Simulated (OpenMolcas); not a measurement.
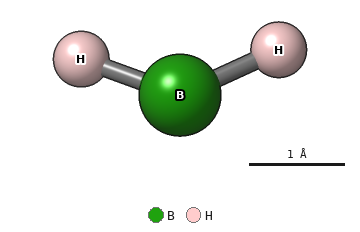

**Figure 1.** The structure as given in the input (ball-and-stick view, seen at a tilt).

BH₂: excited-state calculation (part 1 of 4)

The run: excited-state calculation of BH₂, multiplicity 2, SMILES [BH2]. Method and program: CASPT2/6-31G** (OpenMolcas 26.06).

The geometry comes from this level: GFN2-xTB.

## The input
```
&GATEWAY
  BASLIB=$CurrDir
  COORD
  3
  bohr
  B      0.49669561    -0.31412917     0.24309437
  H      0.52916111     1.86198495     0.49318072
  H     -1.02585672    -1.54785577    -0.73629399
  BASIS=6-31Gss
  GROUP=NoSym

&SEWARD

&RASSCF
  FILEORB=$CurrDir/step2.RasOrb
  SPIN=2
  NACTEL=5 0 0
  INACTIVE=1
  RAS2=6
  CIROOT=4 4 1
  ORBLISTING=Nothing

&CASPT2
  XMULTISTATE=all
  IMAGINARY=0.2
  FROZEN=1

&RASSI
  NROFJOBIPHS=1 all
  IPHNAMES
  JOBMIX
  EJOB
```

Machine: 1 thread of Intel Xeon @ 2.50GHz (Skylake/Cascade Lake), 160 GiB of memory available, shared host.

Launched with:
```bash
export MOLCAS_MEM=1860
pymolcas step10.inp > step10.log
```

## What the program printed
```
--- Start Module: gateway ---

                                              &GATEWAY

                       available to each process: 1.9 GB of memory, 1 thread

 Basis Set     1 Label: B.6-31GSS
 Basis set is read from library:.
 basistype.tbl is not found

 Basis Set     2 Label: H.6-31GSS
 Basis set is read from library:.
 basistype.tbl is not found

++    Symmetry information:
      ---------------------

                    Character Table for C1

                             E
                    a        1  x, y, xy, Rz, z, xz, Ry, yz, Rx, I
--

++    Basis set information:
      ----------------------

      Basis set label: B.6-31GSS.........

      Electronic valence basis set:
      ------------------
      Associated Effective Charge   5.000000 au
      Associated Actual Charge      5.000000 au
      Nuclear Model: Point charge

      Shell  nPrim  nBasis  Cartesian Spherical Contaminant
         s      10       3        X
         p       4       2        X
         d       1       1                 X

      Basis set label: H.6-31GSS.........

      Electronic valence basis set:
      ------------------
      Associated Effective Charge   1.000000 au
      Associated Actual Charge      1.000000 au
      Nuclear Model: Point charge

      Shell  nPrim  nBasis  Cartesian Spherical Contaminant
         s       4       2        X
         p       1       1        X
--

++    Molecular structure info:
      -------------------------

                    ************************************************
                    **** Cartesian Coordinates / bohr, angstrom ****
                    ************************************************

     Center  Label                x              y              z                     x              y              z
        1      B1               0.496696      -0.314129       0.243094              0.262840      -0.166230       0.128640
        2      H2               0.529161       1.861985       0.493181              0.280020       0.985320       0.260980
        3      H3              -1.025857      -1.547856      -0.736294             -0.542860      -0.819090      -0.389630

                    ***************************************
                    *    InterNuclear Distances / bohr    *
                    ***************************************

               1 B1            2 H2            3 H3
    1 B1       0.000000
    2 H2       2.190678        0.000000
    3 H3       2.190764        3.944199        0.000000

                    *******************************************
                    *    InterNuclear Distances / angstrom    *
                    *******************************************

               1 B1            2 H2            3 H3
    1 B1       0.000000
    2 H2       1.159257        0.000000
    3 H3       1.159303        2.087180        0.000000

                    **************************************
                    *    Valence Bond Angles / degree    *
                    **************************************
                          Atom centers                 Phi
                      2 H2       1 B1       3 H3       128.37
--

            Nuclear Potential Energy              4.81824385 au

--- Stop Module: gateway /rc=_RC_ALL_IS_WELL_ ---

--- Start Module: seward ---

                                              &SEWARD

                       available to each process: 1.9 GB of memory, 1 thread

               SEWARD will generate:
                  Multipole Moment integrals up to order  2
                  Kinetic Energy integrals
                  Nuclear Attraction integrals (point charge)
                  One-Electron Hamiltonian integrals
                  Velocity integrals
                  Orbital angular momentum around (  0.3814  -0.2412   0.1867 )
                  Velocity quadrupole around (  0.3814  -0.2412   0.1867 )
                  Two-Electron Repulsion integrals

                   Integrals are discarded if absolute value <: 1.00E-14
                   Integral cutoff threshold is set to       <: 1.00E-16

            Nuclear Potential Energy              4.81824385 au

      Basis set specifications :
      Symmetry species         a
      Basis functions           24

--- Stop Module: seward /rc=_RC_ALL_IS_WELL_ ---

--- Start Module: rasscf ---

                                              &RASSCF

                       available to each process: 1.9 GB of memory, 1 thread

      Header of the ONEINT file:
      --------------------------

      OrdInt status: non-squared

      Cartesian coordinates in angstrom:
      -----------------------------------------------------
      No.  Label        X            Y            Z
      -----------------------------------------------------
       1   B1         0.26284000  -0.16623000   0.12864000
       2   H2         0.28002000   0.98532000   0.26098000
       3   H3        -0.54286000  -0.81909000  -0.38963000
      -----------------------------------------------------
      Nuclear repulsion energy =    4.81824385

++    Wave function specifications:
      -----------------------------

      Number of closed shell electrons           2
      Number of electrons in active shells       5
      Max number of holes in RAS1 space          0
      Max nr of electrons in RAS3 space          0
      Number of inactive orbitals                1
      Number of active orbitals                  6
      Number of secondary orbitals              17
      Spin quantum number                      0.5
      State symmetry                             1
--

++    Orbital specifications:
      -----------------------

      Symmetry species                           1
                                                 a
      Frozen orbitals                            0
      Inactive orbitals                          1
      Active orbitals                            6
      RAS1 orbitals                              0
      RAS2 orbitals                              6
      RAS3 orbitals                              0
      Secondary orbitals                        17
      Deleted orbitals                           0
      Number of basis functions                 24
--

++    CI expansion specifications:
      ----------------------------

      Number of CSFs                           210
      Number of determinants                   300
      Number of root(s) required                 4
      Root chosen for geometry opt.              4
      CI roots used                              1     2     3     4
      weights                                0.250 0.250 0.250 0.250
      highest root included in the CI            4
      max. size of the explicit Hamiltonian    200
--

++    Optimization specifications:
      ----------------------------

      RASSCF algorithm: Conventional
      Maximum number of macro iterations       200
      Maximum number of SX iterations          100
      Threshold for RASSCF energy            1.000E-08
      Threshold for max MO rotation          1.000E-01
      Threshold for max BLB element          1.000E-04
      Level shift parameter                  5.000E-01
      Make Quasi-Newton update
--

      The MO-coefficients are taken from the file:
      step2.RasOrb
      Title: RASSCF average (pseudo-natural) orbitals

      Total molecular charge    0.00

      ************************************************************************************************************************
      *                                            Wave function control section                                             *
      ************************************************************************************************************************

                                         RASSCF iterations: Energy and convergence statistics
                                         ----------------------------------------------------

          iter iter root      energy       change     param      element    value   shift minimum  type update hh:mm:ss
 Nr of preliminary CI iterations:   3
        1   1   24    0   -25.61772955    0.00E+00  -1.51E-01*   5  19 1  8.86E-02*  0.00   0.00    SX    NO    0:00:00
        2   3   10    0   -25.64079591   -2.31E-02* -8.25E-02    3  13 1 -9.99E-03*  0.00   0.00    SX    NO    0:00:00
        3   3    9    0   -25.64245399   -1.66E-03*  6.08E-02    3  13 1 -3.74E-03*  0.00   0.00    SX    NO    0:00:00
        4   3    9    0   -25.64307349   -6.19E-04*  4.26E-02    3  13 1 -2.63E-03*  0.00   0.00    SX    NO    0:00:00
        5   3    8    0   -25.64337014   -2.97E-04* -5.34E-02    3  13 1 -1.81E-03*  0.00   2.50    LS   YES    0:00:00
        6   3    8    0   -25.64358978   -2.20E-04* -3.71E-02    3  13 1 -8.21E-04*  0.00   1.78    LS   YES    0:00:00
        7   3    8    0   -25.64364198   -5.22E-05*  6.74E-03    3  17 1 -1.32E-03*  0.00   1.13    QN   YES    0:00:00
        8   3    7    0   -25.64364901   -7.03E-06* -2.97E-03    2  12 1 -2.20E-04*  0.00   1.39    QN   YES    0:00:00
        9   3    6    0   -25.64365000   -9.89E-07* -6.58E-04    3  17 1  8.73E-05   0.00   1.13    QN   YES    0:00:00
       10   3    5    0   -25.64365005   -5.47E-08* -2.29E-04    3  17 1  3.14E-05   0.00   1.32    QN   YES    0:00:00
       11   3    4    0   -25.64365006   -6.02E-09   1.83E-05    2  12 1  6.39E-06   0.00   1.08    QN   YES    0:00:00
      Convergence after 11 iterations
       12   1    4    0   -25.64365006   -1.12E-10   1.83E-05    2  18 1 -1.10E-06   0.00   1.08    QN   YES    0:00:00

      ************************************************************************************************************************
                                                      Wave function printout:
                       occupation of active orbitals, and spin coupling of open shells (u,d: Spin up or down)
      ************************************************************************************************************************

      Note: transformation to natural orbitals
      has been made, which may change the order of the CSFs.

      printout of CI-coefficients larger than  0.05 for root  1
      energy=     -25.776557
      conf/sym  111111     Coeff  Weight
             1  22u000   0.98700 0.97418
            40  u20200   0.05264 0.00277
            52  20u020   0.05347 0.00286
            67  02u200   0.05913 0.00350

      printout of CI-coefficients larger than  0.05 for root  2
      energy=     -25.732908
      conf/sym  111111     Coeff  Weight
             4  220u00   0.97482 0.95027
            10  u2du00  -0.11074 0.01226
            19  022u00  -0.06426 0.00413
            25  u2ud00   0.07761 0.00602
            35  2u0d0u  -0.06094 0.00371
            41  u20du0   0.05350 0.00286
            64  uduu0d   0.06052 0.00366
           104  200u20   0.05078 0.00258

      printout of CI-coefficients larger than  0.05 for root  3
      energy=     -25.542979
      conf/sym  111111     Coeff  Weight
             7  2udu00  -0.76850 0.59059
            16  ud2u00  -0.09690 0.00939
            22  2uud00   0.59313 0.35181
            55  20uu0d   0.07609 0.00579
            60  uduud0  -0.14305 0.02046
            77  uuddu0  -0.07412 0.00549

      printout of CI-coefficients larger than  0.05 for root  4
      energy=     -25.522156
      conf/sym  111111     Coeff  Weight
             2  2u2000   0.92328 0.85245
             8  2ud0u0   0.05373 0.00289
            12  u2d00u  -0.07932 0.00629
            15  20200u   0.05903 0.00348
            17  ud20u0  -0.09612 0.00924
            27  u2u00d  -0.05153 0.00266
            29  uu20d0  -0.05935 0.00352
            31  2u0200  -0.31759 0.10087
            76  uud200   0.06340 0.00402

      Natural orbitals and occupation numbers for root  1
      sym 1:   1.979200   1.980725   0.997213   0.013070   0.016411   0.013381

      Natural orbitals and occupation numbers for root  2
      sym 1:   1.966390   1.974572   0.036658   1.000000   0.006325   0.016055

      Natural orbitals and occupation numbers for root  3
      sym 1:   1.953755   1.002186   0.997187   1.000000   0.041171   0.005700

      Natural orbitals and occupation numbers for root  4
      sym 1:   1.961132   1.008035   1.765070   0.220441   0.027989   0.017333

      ************************************************************************************************************************
      *                                                    Final results                                                     *
      ************************************************************************************************************************

++    Final optimization conditions:
      ------------------------------

      Average CI energy                             -25.64365006
      RASSCF energy for state  4                    -25.52215571
      Super-CI energy                                -0.00000000
      RASSCF energy change                            0.00000000
      Max change in MO coefficients               4.578E-05
      Max non-diagonal density matrix element     1.835E-05
      Maximum BLB matrix element                 -1.097E-06
      (orbital pair   2,  18 in symmetry   1)
      Norm of electronic gradient            9.353E-02
--

      Final state energy(ies):
      ------------------------

::    RASSCF root number  1 Total energy:    -25.77655694
::    RASSCF root number  2 Total energy:    -25.73290835
::    RASSCF root number  3 Total energy:    -25.54297924
::    RASSCF root number  4 Total energy:    -25.52215571
      Von Neumann Entropy (Root   1) =  0.68199

      Mulliken population analysis for root number:  1
      -----------------------------------------------

++    Molecular charges:
      ------------------

      Mulliken charges per centre
      ---------------------------

                B1      H2      H3
      Total    4.9726  1.0137  1.0137

      N-E      0.0274 -0.0137 -0.0137

      Total electronic charge=    7.000000

      Total            charge=   -0.000000
--

      Expectation values of various properties for root number:  1
      -----------------------------------------------------------

++    Molecular properties:
      ---------------------

      Charge (e):
                      =   -0.0000
      Dipole Moment (debye):
      Origin of the operator (angstrom)=    0.2018   -0.1276    0.0988
                   X= -2.6778E-01               Y=  1.6943E-01               Z= -1.3105E-01           Total=  3.4291E-01
      Quadrupole Moment (debye*angstrom):
      Origin of the operator (angstrom)=    0.2018   -0.1276    0.0988
                  XX= -8.1334E+00              XY=  3.7907E-01              XZ= -9.1743E-01              YY= -8.2076E+00
                  YZ=  1.9805E-02              ZZ= -6.9222E+00
      In traceless form (debye*angstrom)
                  XX= -5.6859E-01              XY=  5.6861E-01              XZ= -1.3761E+00              YY= -6.7977E-01
                  YZ=  2.9707E-02              ZZ=  1.2484E+00
--

      Mulliken spin population analysis for root number:  1
      ---------------------------------------------------

++    Molecular charges:
      ------------------

      Mulliken spin population per centre
      ---------------------------

                B1      H2      H3
      Total    1.0232 -0.0116 -0.0116

      Total electronic spin=    1.000000
--

      Von Neumann Entropy (Root   2) =  0.73016

      Mulliken population analysis for root number:  2
      -----------------------------------------------

++    Molecular charges:
      ------------------
```

Cost: the OpenMolcas run behind this (3 atoms in its input) took 4.2 s (wall time) on one thread of Intel Xeon Platinum 8259CL (Skylake/Cascade Lake). The machine was shared with other jobs, which can slow a run.
